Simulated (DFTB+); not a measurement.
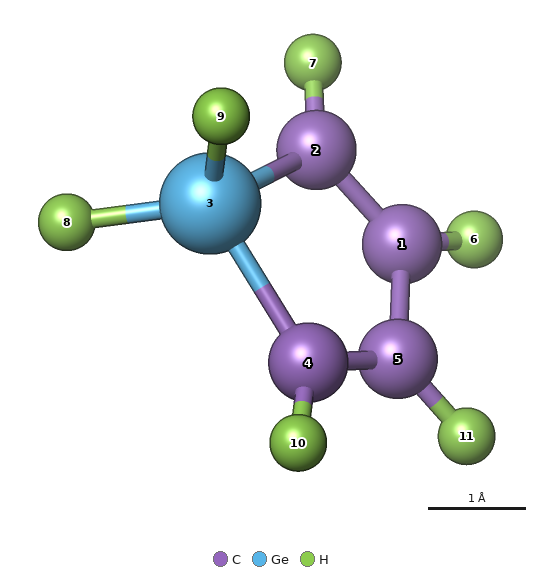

**Figure 1.** The input geometry (ball-and-stick view, seen at a tilt; atoms are numbered from 1 in the order of the input). Sticks mark near contacts. Bond lengths as drawn: C–C 1.34 to 1.48 Å, C–Ge 1.94 Å, C–H 1.08 to 1.09 Å and Ge–H 1.54 Å.

**Energy and gradient calculation, with input and output: C$_{4}$H$_{6}$Ge**

The run: energy and gradient calculation of C$_{4}$H$_{6}$Ge. Method and program: GFN1-xTB, R-SCC, dispersion built in (DFTB+ 25.1).

The geometry comes from this level: PBE0-D4/def2-TZVP.

## What the program printed
```
|  DFTB+ development version (commit: a23bfb2)

Reading input file 'dftb_in.hsd'
Parser version: 14

--------------------------------------------------------------------------------

Processed input in HSD format written to 'dftb_pin.hsd'

Starting initialization...
--------------------------------------------------------------------------------
OpenMP threads:              1
Chosen random seed:          245918505
Current stacksize:           unlimited
Mode:                        Static calculation
Self consistent charges:     Yes
SCC-tolerance:                 0.100000E-04
Max. scc iterations:                    100
Shell resolved Hubbard:      Yes
Spin polarisation:           No
Nr. of up electrons:            13.000000
Nr. of down electrons:          13.000000
Periodic boundaries:         No
Electronic solver:           Relatively robust
Mixer:                       Anderson mixer
Mixing parameter:                  0.050000
Nr. of chrg. vectors to mix:              4
Max. SCC-cycles:                        100
tblite library version:      0.3.0
-> parametrization:          GFN1-xTB
-> repulsion:                Yes
-> dispersion:               Yes
-> halogen bonding:          Yes
-> electrostatics:           Yes
   -> isotropic:             Yes
   -> anisotropic:           No
   -> third-order:           Yes
Electronic temperature:              0.950045E-03 H      0.258520E-01 eV
Initial charges:             Set automatically (system chrg:   0.000E+00)
Included shells:             C:  s, p
                            Ge:  s, p, d
                             H:  s, s2
Extra options:
                             Mulliken analysis
                             Force calculation
Force type                   original

--------------------------------------------------------------------------------

***  Geometry step: 0

 iSCC Total electronic   Diff electronic      SCC error
    1   -0.13321273E+02    0.00000000E+00    0.11522700E+01
    2   -0.13333015E+02   -0.13321273E+02    0.11359590E+01
    3   -0.12489490E+02   -0.11741862E-01    0.23576869E+01
    4   -0.13400365E+02    0.84352568E+00    0.65465284E+00
    5   -0.12428380E+02   -0.91087509E+00    0.25191189E+01
    6   -0.13467533E+02    0.97198497E+00    0.20492670E+00
    7   -0.13473399E+02   -0.10391531E+01    0.17362648E+00
    8   -0.13473953E+02   -0.58661681E-02    0.13097398E+00
    9   -0.13478379E+02   -0.55421714E-03    0.10607074E+00
   10   -0.13480993E+02   -0.44262978E-02    0.57751402E-01
   11   -0.13481191E+02   -0.26132362E-02    0.38972648E-01
   12   -0.13481247E+02   -0.19808293E-03    0.93926569E-02
   13   -0.13481256E+02   -0.56110621E-04    0.68938387E-02
   14   -0.13481263E+02   -0.87826736E-05    0.84982393E-02
   15   -0.13481267E+02   -0.70960940E-05    0.66635914E-02
   16   -0.13481267E+02   -0.46108116E-05    0.43475011E-02
   17   -0.13481267E+02    0.55627195E-06    0.43597008E-02
   18   -0.13481268E+02    0.88059604E-08    0.18502285E-02
   19   -0.13481269E+02   -0.13063402E-05    0.16157729E-02
   20   -0.13481270E+02   -0.43022802E-06    0.15106309E-02
   21   -0.13481270E+02   -0.14017761E-05    0.12368216E-02
   22   -0.13481270E+02    0.88447543E-08    0.10714717E-02
   23   -0.13481270E+02   -0.16481564E-06    0.10973208E-02
   24   -0.13481270E+02    0.47739377E-08    0.89791891E-03
   25   -0.13481270E+02    0.30409380E-07    0.91772256E-03
   26   -0.13481270E+02    0.31756864E-07    0.87717451E-03
   27   -0.13481270E+02   -0.58105520E-07    0.78242777E-03
   28   -0.13481270E+02   -0.21753097E-07    0.36552781E-03
   29   -0.13481270E+02   -0.88393008E-08    0.28194172E-03
   30   -0.13481270E+02   -0.75247364E-08    0.21101787E-03
   31   -0.13481270E+02   -0.10187410E-07    0.18500982E-03
   32   -0.13481270E+02   -0.40502375E-08    0.17984531E-03
   33   -0.13481270E+02   -0.20413804E-08    0.18235645E-03
   34   -0.13481270E+02    0.69352701E-09    0.16254097E-03
   35   -0.13481270E+02   -0.90765795E-09    0.14102187E-03
   36   -0.13481270E+02    0.37243097E-09    0.87954093E-04
   37   -0.13481270E+02   -0.35745806E-09    0.90420378E-04
   38   -0.13481270E+02    0.30114222E-09    0.98112443E-04
   39   -0.13481270E+02   -0.18344082E-09    0.84188178E-04
   40   -0.13481270E+02   -0.65915096E-09    0.72729051E-04
   41   -0.13481270E+02   -0.89016794E-10    0.63225084E-04
   42   -0.13481270E+02    0.23307578E-10    0.54950579E-04
   43   -0.13481270E+02    0.67471362E-10    0.40360057E-04
   44   -0.13481270E+02   -0.93772101E-10    0.34590738E-04
   45   -0.13481270E+02   -0.68606454E-10    0.32579157E-04
   46   -0.13481270E+02    0.21318058E-10    0.23452948E-04
   47   -0.13481270E+02   -0.48087756E-10    0.21030718E-04
   48   -0.13481270E+02   -0.14210855E-12    0.15763582E-04
   49   -0.13481270E+02   -0.87005958E-11    0.11238302E-04
   50   -0.13481270E+02    0.17683632E-10    0.98704452E-05

Total Energy:                      -13.2800098012 H         -361.3675 eV
Extrapolated to 0K:                -13.2800098012 H         -361.3675 eV
Total Mermin free energy:          -13.2800098012 H         -361.3675 eV
Force related energy:              -13.2800098012 H         -361.3675 eV

--------------------------------------------------------------------------------
--------------------------------------------------------------------------------
SCC                                    +       0.02 ( 86.3%)       0.07 ( 94.6%)
--------------------------------------------------------------------------------
Missing                                +       0.00 ( 13.7%)       0.00 (  5.4%)
Total                                  =       0.02 (100.0%)       0.07 (100.0%)
--------------------------------------------------------------------------------
```

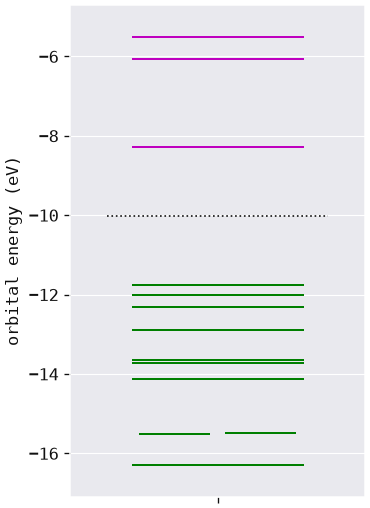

**Figure 2.** Orbital energies near the frontier; the dotted line parts filled from empty levels, and levels within 0.02 eV of each other stand side by side. Highest filled −11.77 eV, lowest empty −8.27 eV, 3.50 eV apart.

This output came from the following input.

## Input (dftb_in.hsd)
```
Geometry = xyzFormat {
  <<< "input.xyz"
}

Hamiltonian = xTB {
  Method = "GFN1-xTB"
  Charge = 0
  MaxSCCIterations = 100
  Mixer = Anderson {}
}

Analysis {
  PrintForces = Yes
}

Options {
  WriteResultsTag = Yes
}

InputVersion = 25.1
```

## File input.xyz
```
11

C     -1.236000     0.071600    -0.529400
C     -1.063600    -0.599000     0.616300
Ge     0.824200    -0.493600     1.063000
C      1.129400     0.556300    -0.542900
C     -0.053400     0.694700    -1.154600
H     -2.204600     0.174200    -1.012500
H     -1.874400    -1.085600     1.142000
H      1.548300    -1.850300     1.080400
H      1.124700     0.251600     2.374300
H      2.046400     0.979700    -0.930700
H     -0.175300     1.243400    -2.085200
```

Run as:
```bash
dftb+ > output.log
```

## Key numbers

| quantity | value |
| --- | --- |
| outcome | converged |
| total energy | −13.280010 hartree |
| basis functions | 37 |
| largest force | 0.808 eV/Å |
| HOMO | −11.77 eV |
| LUMO | −8.27 eV |
| dipole moment | 1.26 D |
| hardware | 1 thread of AMD EPYC (Zen 5), 32 GiB of memory available, shared host |
| peak memory | 0.072 GiB |

Settings chosen away from the usual ones: mixer.

Timing: the DFTB+ run behind this (11 atoms in its input) took 0.1 s of wall time on one thread of AMD EPYC 9R45 (Zen 5). The machine was shared, so the time is rough.
